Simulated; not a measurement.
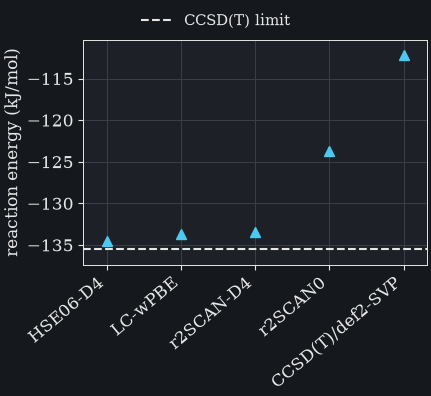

Electronic reaction energy of Si₂H₅Cl ([SiH3][SiH2]Cl) + HO ([OH]) [doublet] → Si₂H₄Cl ([SiH2][SiH2]Cl) [doublet] + H₂O (O) (SMILES in brackets) at several levels (functionals in def2-TZVPP unless a basis is named), isolated molecules at PBE0-D4 triple-zeta geometries, minima by their frequencies, no zero-point or thermal terms. The line is frozen-core CCSD(T) at the basis limit (MP2 extrapolated from triple and quadruple zeta, plus CCSD(T) less MP2 in a smaller set). No dispersion term is added to LC-wPBE and r2SCAN0. The distance of CCSD(T)/def2-SVP to the limit includes basis error. The limit lies 8.2 kJ/mol from CCSD(T)/def2-TZVPP, so the line itself is uncertain by a part of that.

What do zero-point energy and temperature add?

Zero-point change 9.4 kJ/mol; at 298.15 K and 1 bar the CCSD(T) limit plus thermal terms gives an enthalpy of reaction of −125.2 and a free energy of −127.7 kJ/mol (harmonic PBE0-D4 modes, ideal gas).

Give the values.

| level | kJ/mol | less CCSD(T) limit |
| --- | --- | --- |
| HSE06-D4 | −134.5 | 1.0 |
| LC-wPBE | −133.6 | 1.9 |
| r2SCAN-D4 | −133.4 | 2.1 |
| r2SCAN0 | −123.7 | 11.8 |
| CCSD(T)/def2-SVP | −112.2 | 23.3 |
| CCSD(T) limit | −135.5 | 0.0 |
